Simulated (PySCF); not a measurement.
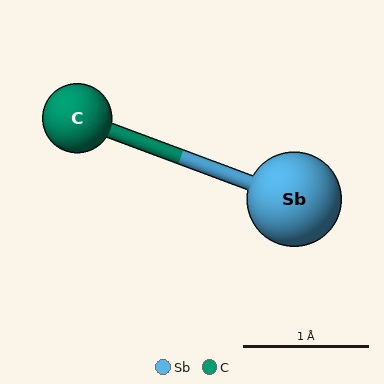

A diatomic species, drawn at its CCSD/def2-TZVPP (ROHF) bond length. Charge 0, doublet. Singly occupied orbitals: σ↑. Program: PySCF 2.14.0; Sb def2-TZVPP with ECP28, C def2-TZVPP; scalar-relativistic core potentials.

Give the equilibrium distance, the harmonic wavenumber and the dissociation energy to ground-configuration atoms with B2PLYP/def2-TZVPP (UKS); CCSD/def2-TZVPP (ROHF); r2SCAN0/def2-TZVPP (UKS).

The species is CSb.

```tsv
level	r_e (Å)	ω_e (cm⁻¹)	D_e (eV)
B2PLYP/def2-TZVPP (UKS)	1.854	838	3.23
CCSD/def2-TZVPP (ROHF)	1.872	896	2.84
r2SCAN0/def2-TZVPP (UKS)	1.896	760	3.10
```

The determinant isn't a pure spin state (⟨S²⟩ up to 1.41).
